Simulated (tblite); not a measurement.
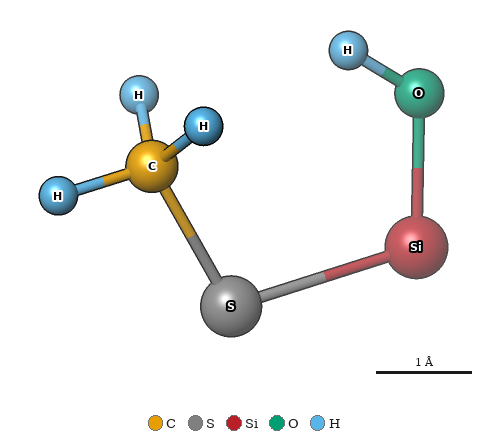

Figure 1. The input geometry (ball-and-stick view, seen at a tilt).

# CH4OSSi: geometry relaxation (part 1 of 2)

The run: geometry relaxation of CH4OSSi, SMILES CS[Si]O. Method and program: GFN2-xTB, R-SCC (tblite 0.8.0).

The geometry comes from this level: PBE0-D4/def2-TZVP.

**The input (xtb_job.py)**
```python
import json
import numpy as np
from tblite.interface import Calculator
from tblite.interface import symbols_to_numbers
from scipy.optimize import minimize

symbols = list(map(str, np.loadtxt("input.xyz", skiprows=2, usecols=0, dtype=str, ndmin=1)))
numbers = np.array(symbols_to_numbers(symbols))
positions = np.loadtxt("input.xyz", skiprows=2, usecols=(1, 2, 3), ndmin=2) / 0.5291772

calculator = Calculator("GFN2-xTB", numbers, positions, charge=0, uhf=0)
calculator.set("verbosity", 0)
calculator.set("accuracy", 0.01)
last, frames, energies, grads = [None], [], [], []

def fun(x):
    calculator.update(x.reshape(-1, 3))
    last[0] = calculator.singlepoint(last[0])
    return float(last[0].get('energy')), last[0].get('gradient').ravel()

def show(x):
    e, g = fun(x)
    frames.append(x.reshape(-1, 3).tolist())
    energies.append(e)
    grads.append(g.reshape(-1, 3).tolist())
    print(f"{len(energies) - 1:4d} {e:16.9f} {np.abs(g).max():12.3e} {np.linalg.norm(g):12.3e}")

print("step      energy/Eh       max grad     grad norm")
show(positions.ravel())
opt = minimize(fun, positions.ravel(), jac=True, method="BFGS", callback=show, options={"gtol": 3e-05, "maxiter": 500})
print("converged:", opt.success, "-", opt.message)
fun(opt.x)
result = last[0]
final = opt.x.reshape(-1, 3)
print("final geometry (angstrom)")
for s, p in zip(symbols, final * 0.529177210903):
    print(f"{s:<2} {p[0]:12.6f} {p[1]:12.6f} {p[2]:12.6f}")
print(f"total energy: {result.get('energy'):.8f} Eh")
eps = np.atleast_2d(result.get("orbital-energies")) * 27.211386
occ = np.atleast_2d(result.get("orbital-occupations"))
filled = occ.sum(axis=0) if eps.shape[0] == 1 else occ[0]
homo = np.nonzero(filled > 0.5)[0].max()
print(f"HOMO {eps[0, homo]:.4f} eV")
if homo + 1 < eps.shape[1]:
    print(f"LUMO {eps[0, homo + 1]:.4f} eV, gap {eps[0, homo + 1] - eps[0, homo]:.4f} eV")
mu = result.get("dipole") * 2.541746
print(f"|mu|: {np.linalg.norm(mu):.4f} D, components " + " ".join(f"{c:.4f}" for c in mu))
q = result.get("charges")
print("Charges:", " ".join(f"{s}{i + 1}={c:+.4f}" for i, (s, c) in enumerate(zip(symbols, q))))
out = {k: np.asarray(result.get(k)).tolist() for k in ("energy", "gradient", "charges", "dipole", "orbital-energies", "orbital-occupations")}
out.update(symbols=symbols, positions=(positions * 0.529177210903).tolist(), final=final.tolist(), frames=frames, step_energies=energies, grads=grads, success=bool(opt.success))
json.dump(out, open("results.json", "w"))
```

**File input.xyz**
```
8

C      0.724400     0.538800    -0.590400
S     -0.196900    -0.844100    -1.315700
Si    -1.496600    -1.621200     0.224800
O     -1.178800    -0.661400     1.529900
H      1.342300     0.206500     0.245200
H      1.381900     0.933200    -1.364100
H      0.052500     1.338200    -0.274000
H     -0.536700     0.052800     1.488400
```

Machine: 1 thread of Intel Xeon @ 2.70GHz, 189 GiB of memory available, shared host.

Launched with:
```bash
python xtb_job.py
```

**Log**
```
step      energy/Eh       max grad     grad norm
   0    -13.239831871    1.952e-02    3.122e-02
   1    -13.240594732    1.085e-02    1.821e-02
   2    -13.241014101    4.232e-03    8.269e-03
   3    -13.241067965    2.984e-03    6.022e-03
   4    -13.241144685    2.352e-03    3.624e-03
   5    -13.241174144    1.875e-03    3.262e-03
   6    -13.241187425    1.640e-03    3.203e-03
   7    -13.241209541    1.571e-03    3.192e-03
   8    -13.241240971    1.460e-03    3.429e-03
   9    -13.241260418    1.302e-03    3.222e-03
  10    -13.241274518    1.729e-03    2.722e-03
  11    -13.241288522    1.782e-03    2.790e-03
  12    -13.241306126    1.410e-03    3.270e-03
  13    -13.241325676    1.305e-03    3.008e-03
  14    -13.241336205    6.853e-04    1.824e-03
  15    -13.241340072    4.858e-04    1.233e-03
  16    -13.241342708    5.234e-04    1.266e-03
  17    -13.241346029    7.013e-04    1.442e-03
  18    -13.241349405    6.361e-04    1.269e-03
  19    -13.241351269    2.873e-04    7.375e-04
  20    -13.241351912    1.819e-04    4.802e-04
  21    -13.241352280    1.605e-04    4.716e-04
  22    -13.241352721    2.299e-04    4.819e-04
  23    -13.241353082    1.866e-04    3.767e-04
  24    -13.241353263    1.136e-04    2.396e-04
  25    -13.241353345    1.041e-04    2.091e-04
  26    -13.241353432    1.238e-04    2.441e-04
  27    -13.241353569    1.466e-04    3.165e-04
  28    -13.241353791    1.949e-04    4.050e-04
  29    -13.241354138    2.818e-04    4.961e-04
  30    -13.241354639    3.268e-04    5.560e-04
  31    -13.241355128    2.606e-04    4.886e-04
  32    -13.241355472    1.097e-04    2.869e-04
  33    -13.241355570    5.242e-05    1.220e-04
  34    -13.241355588    2.544e-05    6.085e-05
converged: True - Optimization terminated successfully.
final geometry (angstrom)
C      0.734567     0.546591    -0.598566
S     -0.180269    -0.841211    -1.350709
Si    -1.492703    -1.612069     0.235183
O     -1.173051    -0.667640     1.501199
H      1.335607     0.191611     0.235989
H      1.385409     0.932276    -1.375357
H      0.043026     1.325420    -0.284030
H     -0.560486     0.067822     1.580392
total energy: -13.24135559 Eh
HOMO -9.5089 eV
LUMO -6.6469 eV, gap 2.8621 eV
|mu|: 2.9969 D, components 0.8379 1.9326 2.1318
Charges: C1=-0.0312 S2=-0.3990 Si3=+0.4715 O4=-0.4560 H5=+0.0319 H6=+0.0504 H7=+0.0319 H8=+0.3005
```

**Trajectory as extended XYZ (Å, eV, eV/Å), 35 frames, from step=0 to step=34**
```
8
Properties=species:S:1:pos:R:3:forces:R:3 step=0 energy=-360.27418
C     0.7244    0.5388   -0.5904    0.2812   0.3849   0.1358
S    -0.1969   -0.8441   -1.3157    0.1862   0.0368  -0.3844
Si   -1.4966   -1.6212    0.2248   -0.1454   0.2933   1.0039
O    -1.1788   -0.6614    1.5299   -0.0271  -0.4287  -0.8707
H     1.3423    0.2065    0.2452   -0.0740  -0.0579  -0.0427
H     1.3819    0.9332   -1.3641   -0.1133  -0.1277   0.0031
H     0.0525    1.3382   -0.2740   -0.0312  -0.0964  -0.0264
H    -0.5367    0.0528    1.4884   -0.0764  -0.0044   0.1815
8
Properties=species:S:1:pos:R:3:forces:R:3 step=1 energy=-360.29494
C     0.7273    0.5428   -0.5890    0.1591   0.2225   0.0888
S    -0.1950   -0.8437   -1.3197    0.1440   0.0453  -0.2607
Si   -1.4981   -1.6182    0.2351   -0.1537   0.0797   0.5579
O    -1.1791   -0.6658    1.5209    0.1112  -0.1080  -0.5149
H     1.3415    0.2059    0.2448   -0.0338  -0.0591   0.0003
H     1.3807    0.9319   -1.3641   -0.0454  -0.0728  -0.0461
H     0.0522    1.3372   -0.2743   -0.0524  -0.0435  -0.0076
H    -0.5375    0.0527    1.4903   -0.1290  -0.0642   0.1823
8
Properties=species:S:1:pos:R:3:forces:R:3 step=2 energy=-360.30635
C     0.7314    0.5485   -0.5867    0.0055   0.0108   0.0119
S    -0.1913   -0.8426   -1.3263    0.0682   0.0423  -0.0784
Si   -1.5019   -1.6159    0.2497   -0.1499  -0.2176  -0.1010
O    -1.1765   -0.6690    1.5076    0.1238   0.1553   0.0292
H     1.3406    0.2044    0.2447    0.0123  -0.0516   0.0461
H     1.3795    0.9300   -1.3651    0.0313  -0.0033  -0.0853
H     0.0509    1.3360   -0.2745   -0.0669   0.0175   0.0144
H    -0.5406    0.0512    1.4948   -0.0244   0.0465   0.1632
8
Properties=species:S:1:pos:R:3:forces:R:3 step=3 energy=-360.30782
C     0.7318    0.5491   -0.5865    0.0040   0.0052   0.0026
S    -0.1904   -0.8421   -1.3275    0.0478   0.0301  -0.0541
Si   -1.5036   -1.6178    0.2497   -0.1040  -0.1535  -0.0753
O    -1.1752   -0.6678    1.5070    0.0556   0.0620  -0.0045
H     1.3407    0.2038    0.2451    0.0071  -0.0430   0.0361
H     1.3797    0.9298   -1.3660    0.0237  -0.0034  -0.0663
H     0.0502    1.3361   -0.2744   -0.0546   0.0107   0.0114
H    -0.5410    0.0517    1.4967    0.0204   0.0917   0.1500
8
Properties=species:S:1:pos:R:3:forces:R:3 step=4 energy=-360.30990
C     0.7327    0.5503   -0.5859   -0.0021  -0.0085  -0.0134
S    -0.1883   -0.8410   -1.3304    0.0023   0.0023  -0.0012
Si   -1.5075   -1.6222    0.2499   -0.0086  -0.0341  -0.0524
O    -1.1731   -0.6663    1.5047   -0.0072  -0.0281  -0.0448
H     1.3408    0.2023    0.2462   -0.0063  -0.0211   0.0097
H     1.3802    0.9294   -1.3682    0.0062  -0.0029  -0.0220
H     0.0483    1.3363   -0.2741   -0.0230  -0.0068   0.0030
H    -0.5409    0.0541    1.5019    0.0386   0.0992   0.1210
8
Properties=species:S:1:pos:R:3:forces:R:3 step=5 energy=-360.31070
C     0.7333    0.5511   -0.5858   -0.0079  -0.0174  -0.0188
S    -0.1869   -0.8403   -1.3324   -0.0269  -0.0172   0.0291
Si   -1.5102   -1.6254    0.2496    0.0572   0.0463  -0.0407
O    -1.1716   -0.6657    1.5023   -0.0103  -0.0382  -0.0591
H     1.3407    0.2010    0.2470   -0.0173  -0.0034  -0.0129
H     1.3806    0.9290   -1.3699   -0.0066  -0.0026   0.0107
H     0.0468    1.3362   -0.2738    0.0030  -0.0214  -0.0047
H    -0.5405    0.0570    1.5072    0.0089   0.0540   0.0964
8
Properties=species:S:1:pos:R:3:forces:R:3 step=6 energy=-360.31106
C     0.7334    0.5512   -0.5859   -0.0110  -0.0200  -0.0165
S    -0.1866   -0.8401   -1.3329   -0.0308  -0.0217   0.0292
Si   -1.5107   -1.6263    0.2489    0.0734   0.0662  -0.0376
O    -1.1709   -0.6657    1.5006    0.0028  -0.0195  -0.0507
H     1.3404    0.2004    0.2472   -0.0201   0.0023  -0.0204
H     1.3806    0.9288   -1.3705   -0.0100  -0.0025   0.0195
H     0.0462    1.3359   -0.2738    0.0113  -0.0255  -0.0077
H    -0.5404    0.0586    1.5105   -0.0155   0.0207   0.0843
8
Properties=species:S:1:pos:R:3:forces:R:3 step=7 energy=-360.31167
C     0.7335    0.5510   -0.5863   -0.0143  -0.0216  -0.0113
S    -0.1865   -0.8402   -1.3332   -0.0256  -0.0225   0.0144
Si   -1.5104   -1.6268    0.2472    0.0808   0.0778  -0.0308
O    -1.1698   -0.6656    1.4980    0.0197   0.0104  -0.0274
H     1.3398    0.1996    0.2472   -0.0206   0.0064  -0.0261
H     1.3807    0.9286   -1.3711   -0.0124  -0.0025   0.0252
H     0.0455    1.3352   -0.2738    0.0174  -0.0270  -0.0107
H    -0.5406    0.0610    1.5162   -0.0449  -0.0209   0.0667
8
Properties=species:S:1:pos:R:3:forces:R:3 step=8 energy=-360.31252
C     0.7332    0.5503   -0.5872   -0.0169  -0.0211  -0.0032
S    -0.1870   -0.8408   -1.3334   -0.0029  -0.0158  -0.0272
Si   -1.5085   -1.6262    0.2437    0.0715   0.0751  -0.0138
O    -1.1678   -0.6654    1.4934    0.0341   0.0488   0.0207
H     1.3386    0.1984    0.2468   -0.0163   0.0067  -0.0269
H     1.3805    0.9281   -1.3717   -0.0127  -0.0029   0.0252
H     0.0447    1.3337   -0.2741    0.0177  -0.0230  -0.0129
H    -0.5414    0.0648    1.5265   -0.0745  -0.0677   0.0381
8
Properties=species:S:1:pos:R:3:forces:R:3 step=9 energy=-360.31305
C     0.7326    0.5493   -0.5880   -0.0150  -0.0177  -0.0007
S    -0.1875   -0.8415   -1.3336    0.0234  -0.0040  -0.0669
Si   -1.5058   -1.6246    0.2408    0.0457   0.0536   0.0032
O    -1.1663   -0.6649    1.4905    0.0221   0.0514   0.0565
H     1.3374    0.1978    0.2460   -0.0086   0.0003  -0.0187
H     1.3802    0.9278   -1.3716   -0.0089  -0.0026   0.0164
H     0.0444    1.3322   -0.2745    0.0082  -0.0143  -0.0115
H    -0.5428    0.0669    1.5345   -0.0670  -0.0666   0.0216
8
Properties=species:S:1:pos:R:3:forces:R:3 step=10 energy=-360.31344
C     0.7320    0.5483   -0.5886   -0.0099  -0.0130  -0.0036
S    -0.1877   -0.8421   -1.3345    0.0418   0.0068  -0.0889
Si   -1.5032   -1.6224    0.2389    0.0186   0.0277   0.0142
O    -1.1655   -0.6644    1.4895   -0.0087   0.0231   0.0718
H     1.3366    0.1974    0.2453   -0.0014  -0.0088  -0.0074
H     1.3798    0.9276   -1.3712   -0.0029  -0.0010   0.0050
H     0.0444    1.3310   -0.2749   -0.0049  -0.0055  -0.0085
H    -0.5443    0.0675    1.5396   -0.0327  -0.0293   0.0174
8
Properties=species:S:1:pos:R:3:forces:R:3 step=11 energy=-360.31382
C     0.7313    0.5472   -0.5893   -0.0022  -0.0067  -0.0095
S    -0.1873   -0.8426   -1.3366    0.0497   0.0145  -0.0916
Si   -1.5004   -1.6200    0.2374   -0.0039   0.0044   0.0192
O    -1.1650   -0.6638    1.4897   -0.0438  -0.0170   0.0719
H     1.3358    0.1969    0.2445    0.0038  -0.0183   0.0032
H     1.3795    0.9274   -1.3707    0.0046   0.0026  -0.0060
H     0.0444    1.3299   -0.2754   -0.0180   0.0010  -0.0054
H    -0.5460    0.0677    1.5444    0.0098   0.0196   0.0182
8
Properties=species:S:1:pos:R:3:forces:R:3 step=12 energy=-360.31430
C     0.7304    0.5457   -0.5902    0.0083   0.0024  -0.0164
S    -0.1859   -0.8429   -1.3408    0.0450   0.0179  -0.0725
Si   -1.4971   -1.6169    0.2360   -0.0196  -0.0134   0.0195
O    -1.1649   -0.6631    1.4908   -0.0697  -0.0525   0.0591
H     1.3348    0.1960    0.2435    0.0055  -0.0272   0.0104
H     1.3791    0.9272   -1.3702    0.0141   0.0092  -0.0151
H     0.0440    1.3285   -0.2761   -0.0289   0.0033  -0.0035
H    -0.5482    0.0682    1.5511    0.0452   0.0602   0.0186
8
Properties=species:S:1:pos:R:3:forces:R:3 step=13 energy=-360.31483
C     0.7296    0.5441   -0.5916    0.0193   0.0133  -0.0204
S    -0.1833   -0.8429   -1.3473    0.0251   0.0151  -0.0290
Si   -1.4935   -1.6135    0.2345   -0.0227  -0.0191   0.0147
O    -1.1653   -0.6626    1.4928   -0.0671  -0.0609   0.0344
H     1.3336    0.1943    0.2424    0.0018  -0.0318   0.0096
H     1.3788    0.9270   -1.3700    0.0241   0.0188  -0.0192
H     0.0429    1.3267   -0.2771   -0.0326  -0.0014  -0.0043
H    -0.5507    0.0697    1.5604    0.0520   0.0660   0.0143
8
Properties=species:S:1:pos:R:3:forces:R:3 step=14 energy=-360.31511
C     0.7294    0.5434   -0.5926    0.0221   0.0174  -0.0176
S    -0.1812   -0.8427   -1.3520    0.0037   0.0082   0.0095
Si   -1.4919   -1.6119    0.2339   -0.0116  -0.0093   0.0083
O    -1.1659   -0.6626    1.4943   -0.0352  -0.0334   0.0151
H     1.3329    0.1928    0.2419   -0.0049  -0.0277   0.0003
H     1.3790    0.9271   -1.3703    0.0275   0.0247  -0.0147
H     0.0418    1.3255   -0.2777   -0.0248  -0.0100  -0.0078
H    -0.5518    0.0711    1.5665    0.0234   0.0301   0.0069
8
Properties=species:S:1:pos:R:3:forces:R:3 step=15 energy=-360.31522
C     0.7297    0.5436   -0.5930    0.0184   0.0151  -0.0127
S    -0.1805   -0.8424   -1.3532   -0.0064   0.0034   0.0241
Si   -1.4920   -1.6119    0.2341   -0.0012   0.0011   0.0049
O    -1.1665   -0.6628    1.4951   -0.0088  -0.0070   0.0069
H     1.3327    0.1920    0.2419   -0.0088  -0.0205  -0.0080
H     1.3795    0.9275   -1.3707    0.0250   0.0250  -0.0080
H     0.0411    1.3252   -0.2780   -0.0149  -0.0150  -0.0104
H    -0.5519    0.0717    1.5678   -0.0033  -0.0021   0.0032
8
Properties=species:S:1:pos:R:3:forces:R:3 step=16 energy=-360.31529
C     0.7302    0.5441   -0.5933    0.0128   0.0105  -0.0086
S    -0.1803   -0.8422   -1.3532   -0.0100   0.0007   0.0269
Si   -1.4923   -1.6122    0.2344    0.0047   0.0072   0.0035
O    -1.1670   -0.6631    1.4958    0.0087   0.0111   0.0028
H     1.3325    0.1914    0.2418   -0.0098  -0.0131  -0.0134
H     1.3802    0.9281   -1.3710    0.0204   0.0227  -0.0015
H     0.0405    1.3249   -0.2782   -0.0060  -0.0163  -0.0118
H    -0.5518    0.0718    1.5678   -0.0209  -0.0227   0.0021
8
Properties=species:S:1:pos:R:3:forces:R:3 step=17 energy=-360.31538
C     0.7310    0.5447   -0.5939    0.0048   0.0031  -0.0046
S    -0.1801   -0.8419   -1.3529   -0.0101  -0.0013   0.0226
Si   -1.4925   -1.6121    0.2348    0.0068   0.0092   0.0029
O    -1.1676   -0.6634    1.4967    0.0218   0.0245  -0.0004
H     1.3322    0.1903    0.2415   -0.0078  -0.0036  -0.0170
H     1.3813    0.9292   -1.3714    0.0131   0.0179   0.0062
H     0.0397    1.3242   -0.2787    0.0040  -0.0138  -0.0120
H    -0.5519    0.0718    1.5681   -0.0327  -0.0361   0.0023
```

Time and hardware: the tblite run behind this (8 atoms in its input) needed 0.84 s (wall time) on one thread of Intel Xeon at 2.7 GHz. The machine was shared, so the time is rough.
